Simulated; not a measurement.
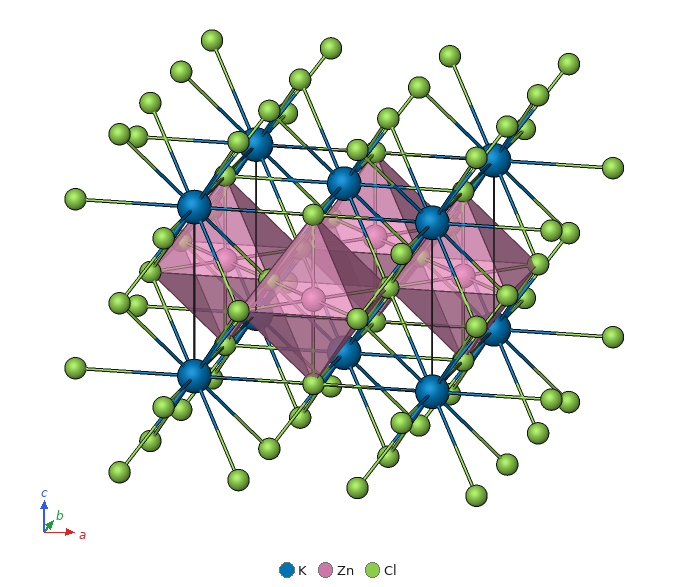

Drawn in the polyhedral manner and seen slightly off an axis. The frame is the conventional unit cell; atoms at its boundary are shown with their periodic copies. Some neighbours outside the box are added.

KZnCl3, space group Cmmm (No. 65), a = 6.878 Å, b = 6.982 Å, c = 4.900 Å, α = 90.00°, β = 90.00°, γ = 90.00°. Origin of the cell: a structure type filled with these elements by a generator (whether the compound takes this form wasn't checked). The cell was then strained or its atoms displaced on purpose. The program was used for an electronic-structure calculation on it.

This one geometry was computed with an electronic-structure code (DFT, plane waves, PAW) at three levels of theory: PBE, r2SCAN and HSE06. It was relaxed with r2SCAN and then strained.

Question: Which level gives the highest pressure at this volume, and what does that say about its equilibrium volume?

Answer: Highest: PBE (1.6 GPa), which points to the largest equilibrium volume. Lowest, with the smallest volume: r2SCAN (0.0 GPa). Levels within 0.5 GPa of each other can't be told apart.

Question: How does the band gap change with the level of theory?

Answer: PBE: a gap of 1.59 eV, indirect; r2SCAN: a gap of 2.24 eV, indirect; HSE06: a gap of 3.08 eV, indirect.

Question: Collect the results in a table.

Answer:
| level | cutoff (eV) | k-mesh of the run's cell | gap (eV) | pressure (GPa) |
| --- | --- | --- | --- | --- |
| PBE | 420 | 6×6×6 | 1.59 | 1.6 |
| r2SCAN | 500 | 6×6×6 | 2.24 | 0.0 |
| HSE06 | 420 | 4×4×4 | 3.08 | 0.9 |

Gaps are taken on the k-mesh, the band path or extra points of each run.

Wall-clock times with 5 atoms in the input: PBE single point, 13 s; r2SCAN single point, 28 s; HSE06 single point, 4.3 min. They ran on 2 threads (processor not recorded). This isn't a like-for-like benchmark. The program was a development build.
